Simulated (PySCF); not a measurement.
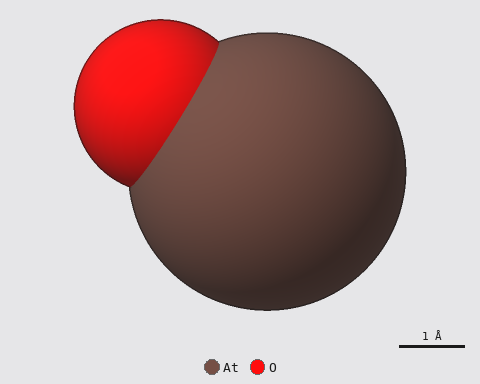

A diatomic species, drawn at its PBE0/cc-pVDZ(-PP) (UKS) bond length. The species has charge +1 and is a spin triplet. Singly occupied orbitals: π↑↑. Program: PySCF 2.14.0; At cc-pVDZ-PP with ECP60, O cc-pVDZ; scalar-relativistic core potentials.

Give the equilibrium distance, the harmonic wavenumber and the dissociation energy to ground-configuration atoms with HF/def2-SVP (ROHF); PBE/cc-pVDZ(-PP) (UKS); PBE0/cc-pVDZ(-PP) (UKS); TPSS/cc-pVDZ(-PP) (UKS); TPSS/def2-SVP (UKS); r2SCANh/def2-SVP (UKS).

The species is AtO(+).

```json
{"level": "HF/def2-SVP (ROHF)", "r_e (Å)": "2.283", "ω_e (cm⁻¹)": "311", "D_e (eV)": "−0.79"}
{"level": "PBE/cc-pVDZ(-PP) (UKS)", "r_e (Å)": "1.977", "ω_e (cm⁻¹)": "690", "D_e (eV)": "3.59"}
{"level": "PBE0/cc-pVDZ(-PP) (UKS)", "r_e (Å)": "1.944", "ω_e (cm⁻¹)": "734", "D_e (eV)": "2.50"}
{"level": "TPSS/cc-pVDZ(-PP) (UKS)", "r_e (Å)": "1.974", "ω_e (cm⁻¹)": "695", "D_e (eV)": "3.20"}
{"level": "TPSS/def2-SVP (UKS)", "r_e (Å)": "1.971", "ω_e (cm⁻¹)": "700", "D_e (eV)": "3.18"}
{"level": "r2SCANh/def2-SVP (UKS)", "r_e (Å)": "1.947", "ω_e (cm⁻¹)": "731", "D_e (eV)": "2.53"}
```
